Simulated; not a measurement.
# Band structure of 1T-BiSeBr bilayer, like faces together

1T-BiSeBr bilayer, like faces together, with a = 4.074 Å in the plane. The bands below were taken from a PBE calculation with spin–orbit coupling by the program (a plane-wave cutoff of 420 eV and 12 × 12 × 1 k-points). Zero is the top of the valence band.

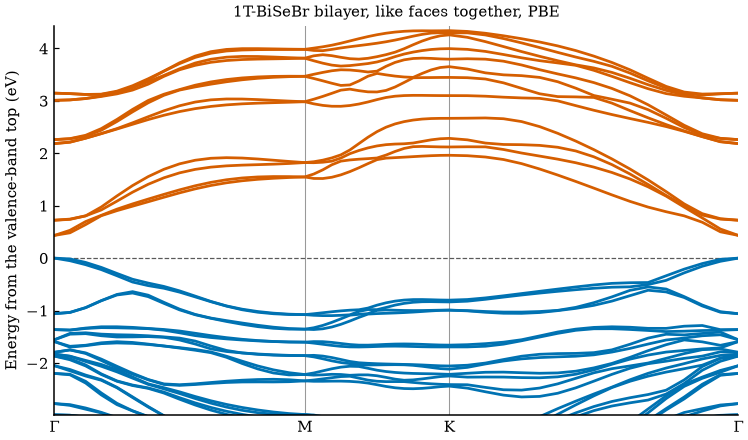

## Questions

1. Where on the path is the highest filled state?
2. Where does the lowest empty state lie?
3. Is the gap on this path direct, and how large is it?

## Answers

1. At Γ.
2. At Γ.
3. Direct, 0.43 eV.

Gaps from PBE tend to fall short of measured ones, often by a third or more.

Run time: 3.6 min on 4 threads of Arm Neoverse V2, shared host (SCF and bands, PBE, spin-orbit, BiSeBr, 6 atoms, k-mesh 12×12×1, cutoff 420 eV).
